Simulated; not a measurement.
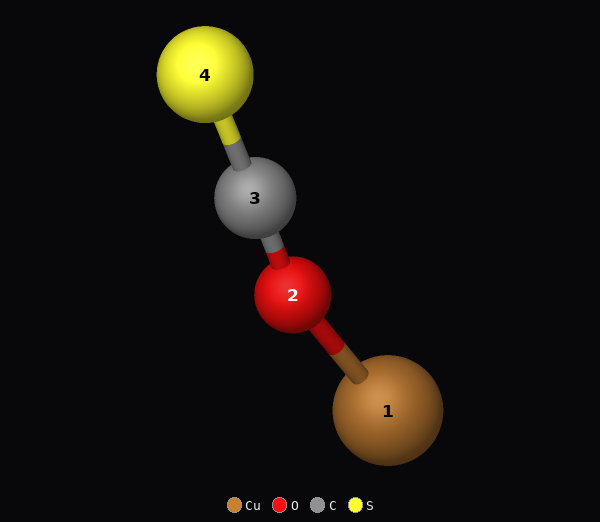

Numbered structure. Charge +1, singlet. The geometry was computed by an optimisation with PBE-D4/def2-SVP. No frequency run is at hand to confirm it as a minimum. Other spin states may lie lower.

> What is the geometry at C3?

C3 has 2 neighbours (O2 at 1.20, S4 at 1.55 Å); the arrangement is linear.

> Which bond is the longest?

Cu1–O2, 1.901 Å.

Cost: the calculation behind this (4 atoms in its input) took 2.5 s of wall time on 4 threads of Intel Xeon 6975P-C. The host was shared with other jobs. The program was a development build.
